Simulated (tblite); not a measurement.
## Run report: C3H4ClF3Ge, geometry relaxation

The run: geometry relaxation of C3H4ClF3Ge. Method and program: GFN2-xTB geometry optimisation, gas phase (tblite 0.8.0).

It belongs to a series of runs on one base structure; here: H on Ge replaced by F.

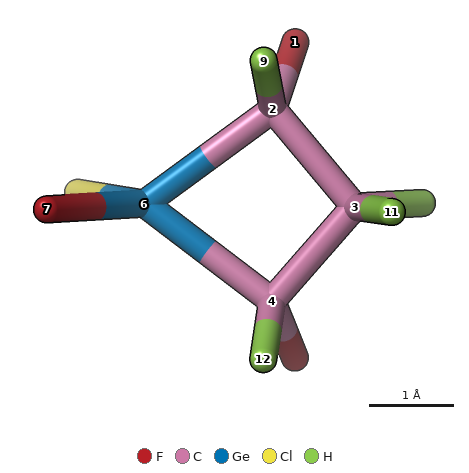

Figure 1. The structure as given in the input (stick view, seen at a tilt; atoms are numbered from 1 in the order of the input). Sticks mark near contacts. Bond lengths as drawn: Cl–Ge 2.17 Å, C–C 1.52 Å, C–F 1.39 to 1.40 Å, C–Ge 1.93 to 1.94 Å, C–H 1.10 to 1.12 Å and F–Ge 1.76 Å.

Input file:
```
{"job": {"kind": "relax", "xc": "GFN2-xTB", "basis": "xTB"}, "charge": 0, "multiplicity": 1}
F     -0.185600     1.706500     1.365700
C      0.041700     1.161600     0.111500
C     -1.103800     0.267200    -0.335800
C     -0.355100    -1.050800    -0.344700
F     -0.854000    -1.932100     0.622400
Ge     1.320700    -0.290900     0.238200
F      2.575000    -0.258300    -0.997000
Cl     1.926300    -0.809300     2.260600
H      0.340700     1.917200    -0.630600
H     -1.960900     0.272800     0.389400
H     -1.452700     0.541300    -1.364500
H     -0.291100    -1.525900    -1.341100
```

The first line tells a small driver script what to run in tblite; the rest is the geometry in Å.

Command:
```bash
OMP_NUM_THREADS=1 python <driver script> task.json out
```

Output:
```
step      E/eV     max force
  0    -793.88928    2.735
  1    -794.13277    1.201
  2    -794.25018    0.859
  3    -794.34201    0.769
  4    -794.42120    0.982
  5    -794.47567    0.640
  6    -794.49766    0.295
  7    -794.50851    0.259
  8    -794.51560    0.297
  9    -794.52419    0.331
 10    -794.53360    0.295
 11    -794.54221    0.223
 12    -794.54952    0.249
 13    -794.55692    0.233
 14    -794.56392    0.207
 15    -794.56898    0.181
 16    -794.57308    0.199
 17    -794.57667    0.202
 18    -794.57933    0.172
 19    -794.58101    0.129
 20    -794.58200    0.104
 21    -794.58274    0.092
 22    -794.58345    0.074
 23    -794.58407    0.096
 24    -794.58469    0.100
 25    -794.58550    0.097
 26    -794.58676    0.157
 27    -794.58865    0.206
 28    -794.59104    0.211
 29    -794.59345    0.159
 30    -794.59525    0.093
 31    -794.59639    0.112
 32    -794.59722    0.094
 33    -794.59811    0.072
 34    -794.59919    0.095
 35    -794.60028    0.089
 36    -794.60101    0.073
 37    -794.60134    0.058
 38    -794.60151    0.038
 39    -794.60165    0.053
 40    -794.60181    0.052
 41    -794.60195    0.034
 42    -794.60203    0.021
 43    -794.60205    0.010
```

Trajectory as extended XYZ (Å, eV, eV/Å), 18 of the 44 frames kept, from step=0 to step=43:
```
12
Properties=species:S:1:pos:R:3:forces:R:3 step=0 energy=-793.88928
F    -0.1856    1.7065    1.3657   -0.0760   0.4580  -0.5500
C     0.0417    1.1616    0.1115   -0.1910   2.1930   0.1980
C    -1.1038    0.2672   -0.3358   -0.3400   0.2310  -0.3670
C    -0.3551   -1.0508   -0.3447   -1.2530  -2.3460  -0.6370
F    -0.8540   -1.9321    0.6224   -0.0060   0.0670  -0.8800
Ge    1.3207   -0.2909    0.2382    1.6840  -0.5930   1.9560
F     2.5750   -0.2583   -0.9970    0.3330  -0.0310  -0.2340
Cl    1.9263   -0.8093    2.2606    0.0660   0.1270  -0.7470
H     0.3407    1.9172   -0.6306   -0.5330   0.4810   0.5230
H    -1.9609    0.2728    0.3894    0.8470  -0.0240  -0.6470
H    -1.4527    0.5413   -1.3645    0.1190  -0.2060   0.9170
H    -0.2911   -1.5259   -1.3411   -0.6510  -0.3570   0.4690
12
Properties=species:S:1:pos:R:3:forces:R:3 step=3 energy=-794.34201
F    -0.1998    1.7575    1.3492   -0.2580   0.5190  -0.0310
C     0.0307    1.2243    0.1161    0.2370  -0.2950  -0.0410
C    -1.0821    0.2658   -0.3427    0.4000  -0.1040   0.0690
C    -0.3971   -1.1127   -0.3635    0.4220   0.3420   0.0360
F    -0.8775   -1.9591    0.5835   -0.4680  -0.4460  -0.1150
Ge    1.3759   -0.3162    0.3237   -0.4490   0.1580  -0.5740
F     2.6044   -0.2616   -1.0101    0.2320  -0.0620   0.1110
Cl    1.9448   -0.8082    2.2363    0.5000  -0.2000   0.5490
H     0.3089    1.9769   -0.6102   -0.2610   0.5490   0.1270
H    -1.9156    0.2717    0.3572    0.0790  -0.0260   0.1210
H    -1.4513    0.5338   -1.3263   -0.0010   0.0340  -0.1280
H    -0.3401   -1.5728   -1.3393   -0.4320  -0.4700  -0.1250
12
Properties=species:S:1:pos:R:3:forces:R:3 step=5 energy=-794.47567
F    -0.2275    1.8258    1.3340   -0.1430  -0.0040  -0.2180
C     0.0396    1.2471    0.1168    0.1660   0.0060   0.0070
C    -1.0423    0.2583   -0.3426   -0.1540   0.0500  -0.0280
C    -0.3965   -1.1329   -0.3731    0.2160  -0.0800   0.0090
F    -0.9248   -2.0050    0.5474   -0.1260   0.1330  -0.1910
Ge    1.3821   -0.3220    0.3403   -0.2200   0.1460  -0.5830
F     2.6397   -0.2685   -1.0092    0.0020  -0.0650   0.3100
Cl    1.9932   -0.8216    2.2578    0.3840  -0.1340   0.3110
H     0.2692    2.0532   -0.5871   -0.1220  -0.0490   0.1250
H    -1.8798    0.2689    0.3461   -0.0400  -0.0590   0.3540
H    -1.4491    0.5312   -1.3109    0.1510   0.0250  -0.2340
H    -0.4025   -1.6353   -1.3452   -0.1130   0.0320   0.1390
12
Properties=species:S:1:pos:R:3:forces:R:3 step=8 energy=-794.51560
F    -0.2455    1.8402    1.3160   -0.0830  -0.0480  -0.0020
C     0.0452    1.2503    0.1152   -0.1510  -0.0220  -0.0530
C    -1.0436    0.2591   -0.3438   -0.0400   0.0010  -0.0080
C    -0.3891   -1.1376   -0.3754   -0.1510   0.0910  -0.0320
F    -0.9452   -2.0047    0.5264   -0.0560   0.0740   0.0160
Ge    1.3752   -0.3165    0.3165    0.1090  -0.0560   0.2400
F     2.6487   -0.2757   -0.9837    0.0460  -0.0470   0.1680
Cl    2.0331   -0.8321    2.2727    0.1580   0.0190  -0.2510
H     0.2525    2.0676   -0.5762    0.0000  -0.0380  -0.0780
H    -1.8706    0.2633    0.3685    0.0780  -0.0270   0.0600
H    -1.4356    0.5318   -1.3229    0.0710  -0.0130  -0.0080
H    -0.4237   -1.6465   -1.3394    0.0210   0.0660  -0.0500
12
Properties=species:S:1:pos:R:3:forces:R:3 step=10 energy=-794.53360
F    -0.2651    1.8402    1.3037   -0.0750   0.0110   0.1270
C     0.0344    1.2494    0.1092   -0.0450  -0.0120  -0.0050
C    -1.0521    0.2607   -0.3456    0.0970  -0.0150  -0.0060
C    -0.3980   -1.1313   -0.3795   -0.0450   0.0650  -0.0050
F    -0.9621   -1.9932    0.5157   -0.0920  -0.0540   0.1420
Ge    1.3790   -0.3172    0.3204   -0.0890  -0.0380   0.2790
F     2.6575   -0.2852   -0.9479    0.1480  -0.0360   0.0350
Cl    2.0751   -0.8371    2.2577    0.1450   0.0130  -0.2020
H     0.2432    2.0676   -0.5779    0.0230  -0.0080  -0.1460
H    -1.8593    0.2568    0.3916    0.0170   0.0250  -0.1550
H    -1.4195    0.5312   -1.3340   -0.1260   0.0010   0.0820
H    -0.4320   -1.6426   -1.3395    0.0410   0.0490  -0.1470
12
Properties=species:S:1:pos:R:3:forces:R:3 step=13 energy=-794.55692
F    -0.3028    1.8466    1.2972   -0.0010   0.0160  -0.0140
C     0.0192    1.2558    0.1044    0.0910   0.0360   0.0760
C    -1.0516    0.2619   -0.3504    0.0020   0.0090  -0.0240
C    -0.4145   -1.1284   -0.3853    0.0800  -0.1080   0.0570
F    -0.9986   -1.9845    0.5106   -0.0010   0.0060  -0.0240
Ge    1.3731   -0.3217    0.3535   -0.1050   0.0450  -0.1840
F     2.6900   -0.3037   -0.8922    0.0250  -0.0190   0.0720
Cl    2.1590   -0.8454    2.2197    0.1870  -0.0590   0.1240
H     0.2299    2.0697   -0.5934    0.0360  -0.0760   0.0060
H    -1.8423    0.2519    0.4004   -0.1490   0.0600  -0.1670
H    -1.4173    0.5312   -1.3369   -0.2270   0.0310   0.0430
H    -0.4429   -1.6341   -1.3536    0.0610   0.0580   0.0360
12
Properties=species:S:1:pos:R:3:forces:R:3 step=15 energy=-794.56898
F    -0.3212    1.8483    1.2966    0.0520   0.0480  -0.0980
C     0.0166    1.2591    0.1073   -0.0180  -0.0370  -0.0060
C    -1.0509    0.2630   -0.3545   -0.0990   0.0110  -0.0100
C    -0.4177   -1.1311   -0.3833    0.0000   0.0230   0.0140
F    -1.0159   -1.9793    0.5111    0.0470  -0.0020  -0.1240
Ge    1.3610   -0.3214    0.3617    0.1580  -0.0170  -0.0860
F     2.7089   -0.3145   -0.8591   -0.0800   0.0000   0.0710
Cl    2.2147   -0.8529    2.2046    0.0930  -0.0290   0.0580
H     0.2291    2.0612   -0.6046    0.0510  -0.0350   0.1100
H    -1.8473    0.2550    0.3884   -0.1480   0.0410  -0.0640
H    -1.4369    0.5337   -1.3339   -0.1050   0.0170   0.0150
H    -0.4391   -1.6218   -1.3606    0.0510  -0.0200   0.1210
12
Properties=species:S:1:pos:R:3:forces:R:3 step=18 energy=-794.57933
F    -0.3258    1.8546    1.2882    0.0260   0.0590  -0.0070
C     0.0127    1.2543    0.1082   -0.0530  -0.0220  -0.0310
C    -1.0614    0.2650   -0.3573   -0.0470   0.0080   0.0220
C    -0.4188   -1.1264   -0.3800   -0.0450   0.0640  -0.0210
F    -1.0212   -1.9787    0.5011   -0.0010  -0.0700  -0.0210
Ge    1.3675   -0.3233    0.3618    0.0220  -0.0310   0.1680
F     2.7131   -0.3211   -0.8329    0.0060   0.0100  -0.0580
Cl    2.2596   -0.8603    2.1995    0.0100   0.0090  -0.0580
H     0.2376    2.0507   -0.6018    0.0540   0.0330   0.0100
H    -1.8710    0.2625    0.3717   -0.0530   0.0000   0.0420
H    -1.4638    0.5377   -1.3305    0.0410  -0.0020  -0.0300
H    -0.4272   -1.6157   -1.3541    0.0410  -0.0580  -0.0160
12
Properties=species:S:1:pos:R:3:forces:R:3 step=20 energy=-794.58200
F    -0.3285    1.8629    1.2830    0.0020   0.0340   0.0140
C     0.0079    1.2539    0.1066    0.0000   0.0350   0.0170
C    -1.0672    0.2661   -0.3572   -0.0150   0.0040   0.0130
C    -0.4233   -1.1235   -0.3812   -0.0130  -0.0370   0.0030
F    -1.0261   -1.9831    0.4937   -0.0100  -0.0380   0.0000
Ge    1.3717   -0.3260    0.3730   -0.0980   0.0150   0.0310
F     2.7166   -0.3236   -0.8250   -0.0080   0.0110  -0.0510
Cl    2.2801   -0.8631    2.1941    0.0340  -0.0110   0.0190
H     0.2410    2.0521   -0.5994    0.0420  -0.0070  -0.0280
H    -1.8789    0.2641    0.3705   -0.0210  -0.0040   0.0350
H    -1.4680    0.5386   -1.3314    0.0440  -0.0020  -0.0260
H    -0.4243   -1.6190   -1.3528    0.0430   0.0000  -0.0270
12
Properties=species:S:1:pos:R:3:forces:R:3 step=23 energy=-794.58407
F    -0.3295    1.8726    1.2812   -0.0190   0.0280  -0.0100
C     0.0038    1.2567    0.1078    0.0040   0.0000   0.0200
C    -1.0735    0.2671   -0.3554    0.0260  -0.0100   0.0040
C    -0.4282   -1.1247   -0.3809    0.0070  -0.0130   0.0200
F    -1.0301   -1.9907    0.4884   -0.0230  -0.0080  -0.0240
Ge    1.3642   -0.3263    0.3837    0.0120   0.0040  -0.0470
F     2.7148   -0.3234   -0.8254   -0.0940   0.0150   0.0120
Cl    2.2983   -0.8663    2.1923    0.0160  -0.0060   0.0180
H     0.2500    2.0498   -0.6013    0.0020  -0.0400  -0.0060
H    -1.8878    0.2652    0.3724    0.0310   0.0010  -0.0250
H    -1.4660    0.5389   -1.3344    0.0240  -0.0080   0.0240
H    -0.4149   -1.6196   -1.3545    0.0140   0.0390   0.0140
12
Properties=species:S:1:pos:R:3:forces:R:3 step=25 energy=-794.58550
F    -0.3293    1.8810    1.2802   -0.0320   0.0230  -0.0270
C     0.0023    1.2577    0.1109    0.0120  -0.0410   0.0010
C    -1.0759    0.2669   -0.3532    0.0490  -0.0100   0.0060
C    -0.4296   -1.1264   -0.3783    0.0250   0.0370   0.0150
F    -1.0325   -1.9974    0.4839   -0.0370  -0.0020  -0.0260
Ge    1.3584   -0.3256    0.3854    0.0740  -0.0270   0.0570
F     2.7022   -0.3205   -0.8291   -0.0870   0.0150   0.0040
Cl    2.3066   -0.8684    2.1947   -0.0170   0.0130  -0.0470
H     0.2584    2.0432   -0.6034   -0.0230  -0.0300   0.0040
H    -1.8929    0.2663    0.3717    0.0390  -0.0010  -0.0310
H    -1.4618    0.5384   -1.3348    0.0070  -0.0080   0.0310
H    -0.4047   -1.6160   -1.3541   -0.0100   0.0320   0.0130
12
Properties=species:S:1:pos:R:3:forces:R:3 step=28 energy=-794.59104
F    -0.3445    1.9234    1.2654   -0.0380  -0.0440  -0.0730
C    -0.0004    1.2570    0.1237    0.0790  -0.0540  -0.0120
C    -1.0742    0.2645   -0.3440    0.0190   0.0090  -0.0020
C    -0.4317   -1.1298   -0.3657    0.0780   0.0340   0.0000
F    -1.0592   -2.0228    0.4550   -0.0190   0.0670  -0.0320
Ge    1.3477   -0.3291    0.4120   -0.0090  -0.0370   0.2080
F     2.6404   -0.3086   -0.8345    0.0170   0.0140  -0.0850
Cl    2.3558   -0.8769    2.1908   -0.0150   0.0110  -0.0440
H     0.2824    2.0134   -0.6119   -0.0330  -0.0030   0.0170
H    -1.9010    0.2690    0.3657   -0.0100  -0.0090   0.0350
H    -1.4426    0.5346   -1.3309   -0.0450   0.0070  -0.0180
H    -0.3715   -1.5954   -1.3516   -0.0240   0.0050   0.0050
12
Properties=species:S:1:pos:R:3:forces:R:3 step=30 energy=-794.59525
F    -0.3646    1.9548    1.2460   -0.0180  -0.0690  -0.0530
C     0.0009    1.2532    0.1327    0.0390  -0.0030  -0.0130
C    -1.0718    0.2632   -0.3379   -0.0160   0.0070  -0.0180
C    -0.4301   -1.1298   -0.3561    0.0310  -0.0120  -0.0150
F    -1.0867   -2.0360    0.4273    0.0110   0.0900  -0.0210
Ge    1.3398   -0.3353    0.4506   -0.0770   0.0040   0.0490
F     2.5943   -0.3004   -0.8358    0.0080   0.0130  -0.0670
Cl    2.4070   -0.8846    2.1803    0.0430  -0.0240   0.0790
H     0.2976    1.9885   -0.6185    0.0160   0.0070   0.0160
H    -1.9060    0.2702    0.3633    0.0060  -0.0110   0.0450
H    -1.4315    0.5321   -1.3285   -0.0560   0.0100  -0.0140
H    -0.3477   -1.5765   -1.3494    0.0130  -0.0130   0.0110
12
Properties=species:S:1:pos:R:3:forces:R:3 step=33 energy=-794.59811
F    -0.3790    1.9665    1.2294   -0.0150  -0.0050   0.0330
C     0.0033    1.2487    0.1354   -0.0480   0.0230  -0.0290
C    -1.0732    0.2632   -0.3365    0.0130  -0.0010  -0.0260
C    -0.4270   -1.1278   -0.3522   -0.0420   0.0080  -0.0300
F    -1.1027   -2.0345    0.4091   -0.0170  -0.0020   0.0300
Ge    1.3291   -0.3393    0.4795    0.0540  -0.0050  -0.0410
F     2.5626   -0.2936   -0.8418   -0.0660   0.0100   0.0200
Cl    2.4453   -0.8922    2.1820    0.0120  -0.0120   0.0510
H     0.3123    1.9713   -0.6217    0.0490   0.0240  -0.0090
H    -1.9093    0.2701    0.3660    0.0710  -0.0110   0.0010
H    -1.4328    0.5319   -1.3282   -0.0450   0.0050   0.0170
H    -0.3274   -1.5650   -1.3471    0.0350  -0.0330  -0.0180
12
Properties=species:S:1:pos:R:3:forces:R:3 step=35 energy=-794.60028
F    -0.3865    1.9696    1.2220   -0.0150   0.0220   0.0380
C     0.0040    1.2481    0.1340   -0.0220   0.0190  -0.0060
C    -1.0709    0.2629   -0.3384    0.0190   0.0060  -0.0170
C    -0.4258   -1.1273   -0.3532   -0.0250   0.0020  -0.0110
F    -1.1105   -2.0314    0.4016   -0.0290  -0.0380   0.0290
Ge    1.3254   -0.3415    0.4914    0.0870  -0.0150   0.0100
F     2.5336   -0.2855   -0.8540   -0.0490   0.0010   0.0450
Cl    2.4583   -0.8973    2.1958   -0.0330   0.0150  -0.0450
H     0.3260    1.9657   -0.6223    0.0340   0.0260  -0.0130
H    -1.9016    0.2681    0.3698    0.0490  -0.0110   0.0070
H    -1.4381    0.5322   -1.3263   -0.0380   0.0080  -0.0100
H    -0.3127   -1.5641   -1.3465    0.0220  -0.0350  -0.0270
12
Properties=species:S:1:pos:R:3:forces:R:3 step=38 energy=-794.60151
F    -0.3931    1.9716    1.2203    0.0010   0.0010  -0.0100
C     0.0037    1.2509    0.1324    0.0190  -0.0020   0.0050
C    -1.0674    0.2631   -0.3417   -0.0020   0.0010  -0.0030
C    -0.4270   -1.1288   -0.3557    0.0160  -0.0080   0.0040
F    -1.1175   -2.0306    0.3996    0.0020   0.0020  -0.0130
Ge    1.3287   -0.3433    0.4975   -0.0370   0.0090   0.0000
F     2.5213   -0.2830   -0.8543    0.0030  -0.0020   0.0120
Cl    2.4641   -0.8990    2.1989   -0.0130   0.0090  -0.0320
H     0.3320    1.9687   -0.6225    0.0140   0.0020   0.0140
H    -1.8909    0.2654    0.3737    0.0030  -0.0030   0.0140
H    -1.4444    0.5331   -1.3261   -0.0150   0.0040  -0.0040
H    -0.3083   -1.5688   -1.3482    0.0090  -0.0140   0.0130
12
Properties=species:S:1:pos:R:3:forces:R:3 step=40 energy=-794.60181
F    -0.3955    1.9734    1.2186    0.0070  -0.0010  -0.0140
C     0.0044    1.2512    0.1327   -0.0060  -0.0080  -0.0070
C    -1.0675    0.2635   -0.3427    0.0020  -0.0050   0.0030
C    -0.4266   -1.1293   -0.3556    0.0010   0.0080  -0.0020
F    -1.1204   -2.0309    0.3974    0.0080   0.0070  -0.0150
Ge    1.3265   -0.3432    0.5009   -0.0440   0.0110  -0.0260
F     2.5187   -0.2833   -0.8507    0.0020   0.0000   0.0050
Cl    2.4680   -0.8987    2.1940    0.0010   0.0000   0.0010
H     0.3354    1.9683   -0.6219    0.0100  -0.0040   0.0170
H    -1.8891    0.2647    0.3756    0.0110   0.0000  -0.0030
H    -1.4475    0.5338   -1.3267    0.0000  -0.0030   0.0220
H    -0.3051   -1.5701   -1.3477    0.0080  -0.0050   0.0190
12
Properties=species:S:1:pos:R:3:forces:R:3 step=43 energy=-794.60205
F    -0.3971    1.9766    1.2153    0.0010   0.0030  -0.0040
C     0.0051    1.2504    0.1330   -0.0060   0.0010  -0.0030
C    -1.0674    0.2634   -0.3428    0.0020  -0.0010   0.0040
C    -0.4257   -1.1291   -0.3549   -0.0060   0.0020  -0.0030
F    -1.1229   -2.0320    0.3929   -0.0010   0.0000  -0.0030
Ge    1.3208   -0.3427    0.5036    0.0040  -0.0030  -0.0010
F     2.5093   -0.2814   -0.8504    0.0030   0.0000   0.0010
Cl    2.4711   -0.8986    2.1913   -0.0030   0.0010   0.0010
H     0.3427    1.9651   -0.6205    0.0000  -0.0020  -0.0010
H    -1.8873    0.2641    0.3772    0.0030   0.0000   0.0000
H    -1.4500    0.5341   -1.3253    0.0000  -0.0020   0.0100
H    -0.2976   -1.5706   -1.3455    0.0020   0.0030  -0.0020
```

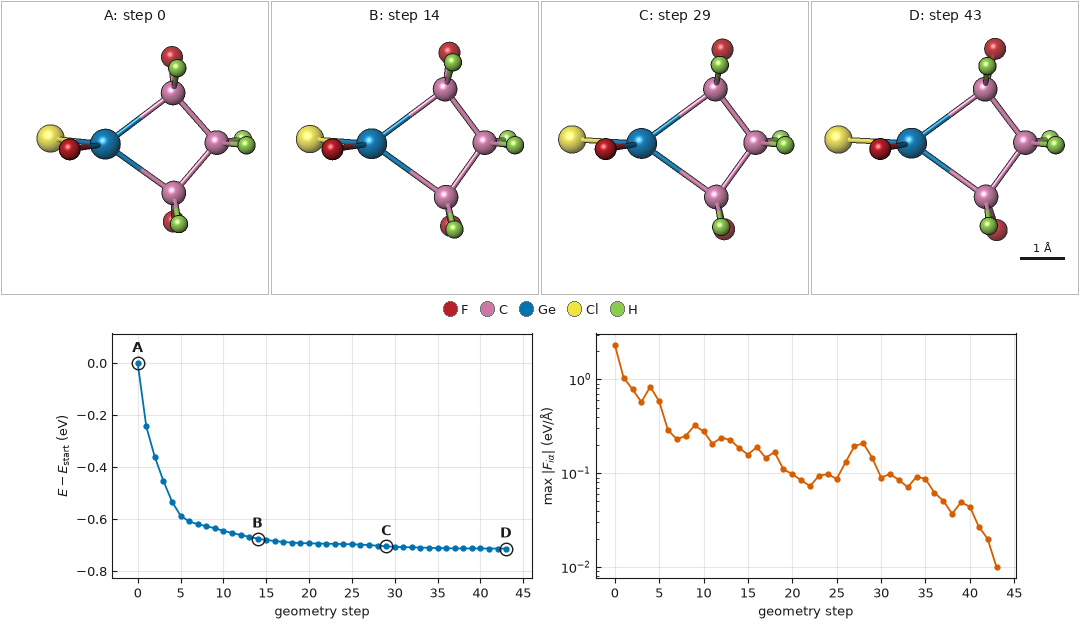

Figure 2. Frames of the relaxation (ball-and-stick view, seen at a tilt) above the curves, on which the letters mark them (steps are counted from 0).

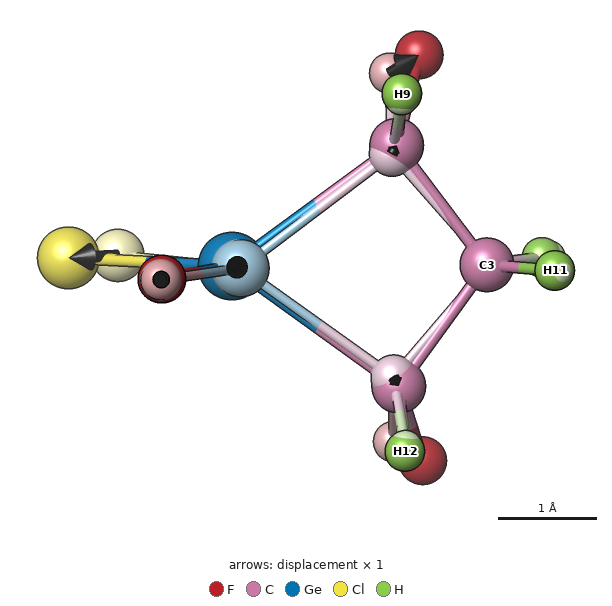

Figure 3. Start (faint) and end (solid) with the displacements as black arrows, at true length (ball-and-stick view, seen at a tilt). The two geometries are laid on each other by the best rigid fit. The atom that moves furthest after the best rigid fit is Cl8 (0.55 Å). Largest moves by element: Cl 0.55 Å, F 0.38 Å, Ge 0.27 Å, C 0.11 Å, H 0.08 Å. Among the contacts that change: C4–Ge6 1.930 → 2.099 Å, C2–Ge6 1.939 → 2.099 Å, Ge6–Cl8 2.174 → 2.117 Å, Ge6–F7 1.761 → 1.803 Å. Among the angles that change: C2–Ge6–Cl8 115.0° → 132.9°, F7–Ge6–Cl8 117.3° → 104.4°, C2–Ge6–F7 114.2° → 104.8°. Over 43 geometry steps the energy falls by 0.713 eV. Largest force component: 2.3 eV/Å at the start, 0.01 eV/Å at the end. (Atoms are counted from 1 in the order of the input.)

Summary:

```csv
quantity,value
outcome,converged
total energy,−794.6021 eV
hardware,"1 CPU thread, shared host"
wall time,1.2 s
peak memory,0.18 GiB
```

Hardware used: one thread of Intel Xeon at 2.5 GHz. The machine was shared with other jobs.
